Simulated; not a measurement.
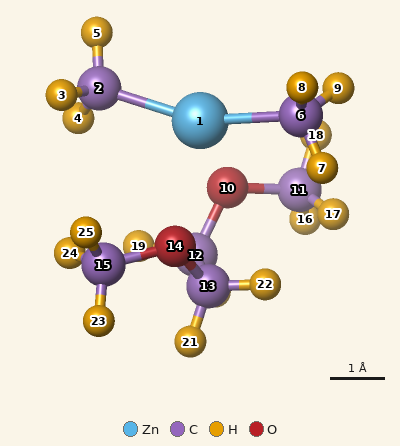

**Figure 1.** The structure (ball-and-stick view, seen at a tilt; atoms are numbered from 1 in the order of the input). Sticks mark near contacts.

Single-point calculation, with input and output: C6H16O2Zn

C6H16O2Zn (ZnMe2(dme)), computed with HF/def2-TZVP, RHF.

The geometry comes from this level: GFN2-xTB.

The input
```yaml
crystal:
  periodic: [false, false, false]
  atoms:
    - {symbol: Zn, position_ang: [1.247580, -0.000530, 0.884640]}
    - {symbol: C, position_ang: [0.396250, 0.013650, 2.756850]}
    - {symbol: H, position_ang: [0.338670, -0.977410, 3.204620]}
    - {symbol: H, position_ang: [-0.619080, 0.403960, 2.727530]}
    - {symbol: H, position_ang: [0.942670, 0.636850, 3.461210]}
    - {symbol: C, position_ang: [2.729770, -0.018390, -0.541630]}
    - {symbol: H, position_ang: [2.364480, -0.415670, -1.486330]}
    - {symbol: H, position_ang: [3.577390, -0.637820, -0.257870]}
    - {symbol: H, position_ang: [3.130130, 0.971790, -0.751550]}
    - {symbol: O, position_ang: [-0.365710, 1.485150, -0.255990]}
    - {symbol: C, position_ang: [0.136360, 2.260390, -1.323150]}
    - {symbol: C, position_ang: [-1.469470, 0.674740, -0.592420]}
    - {symbol: C, position_ang: [-1.044100, -0.671900, -1.190550]}
    - {symbol: O, position_ang: [-0.363640, -1.482170, -0.258550]}
    - {symbol: C, position_ang: [-1.206500, -2.257370, 0.566420]}
    - {symbol: H, position_ang: [-0.650340, 2.906810, -1.729260]}
    - {symbol: H, position_ang: [0.546650, 1.642430, -2.126250]}
    - {symbol: H, position_ang: [0.932370, 2.872430, -0.906360]}
    - {symbol: H, position_ang: [-2.004870, 0.503270, 0.345160]}
    - {symbol: H, position_ang: [-2.131470, 1.200700, -1.292590]}
    - {symbol: H, position_ang: [-1.922700, -1.198090, -1.585790]}
    - {symbol: H, position_ang: [-0.334500, -0.500240, -2.004170]}
    - {symbol: H, position_ang: [-1.848140, -2.904290, -0.043100]}
    - {symbol: H, position_ang: [-1.830560, -1.639410, 1.217410]}
    - {symbol: H, position_ang: [-0.551250, -2.868890, 1.181710]}
basis:
  gaussian:
    orbitals: def2-TZVP
hamiltonian:
  xc: hf
scf:
  lower_state_search: full
```

Run on 16 threads of Arm Neoverse N1, 90 GiB of memory available, host not shared.

Launched with:
```bash
dft run job.yaml --threads 16 --pin off --max-ram 55680MiB --events-out events.jsonl --progress --plain --runs-dir runs
```

The program's output
```
Functional definition: HF
  name "HF"
  exchange = exact_x
  correlation = 0
3115 factors; their error is unknown
mean field evaluation 1: about -58882.0909 eV, gradient 5.1e1 eV
mean field evaluation 2: about -58887.7107 eV, gradient 2.5e1 eV
mean field evaluation 4: about -58888.9156 eV, gradient 3.8e0 eV
mean field evaluation 8: about -58888.9324 eV, gradient 4.8e-2 eV
mean field evaluation 16: about -58882.0034 eV, gradient 5.1e1 eV
mean field evaluation 32: about -58888.9249 eV, gradient 3.0e0 eV
mean field -58889.39341325 eV, -2164.1452912723 hartree, gradient 2.6e-5 eV, S^2 0.000000; 2 other end points of the search recorded, 0 dependent functions left out
reference -58889.39341325 eV, -2164.1452912723 hartree; 49, 49 occupied and 343, 343 virtual orbitals, 3115 factors
Total energy: -58889.39341325 eV, -2164.1452912723 hartree
```

Results in brief

- outcome: converged
- total energy: −2164.145291 hartree
- basis functions: 392
- SCF solution under orbital rotations: stable
- wall time: 11 s (CPU time 2.7 min)
- peak memory: 2.6 GiB
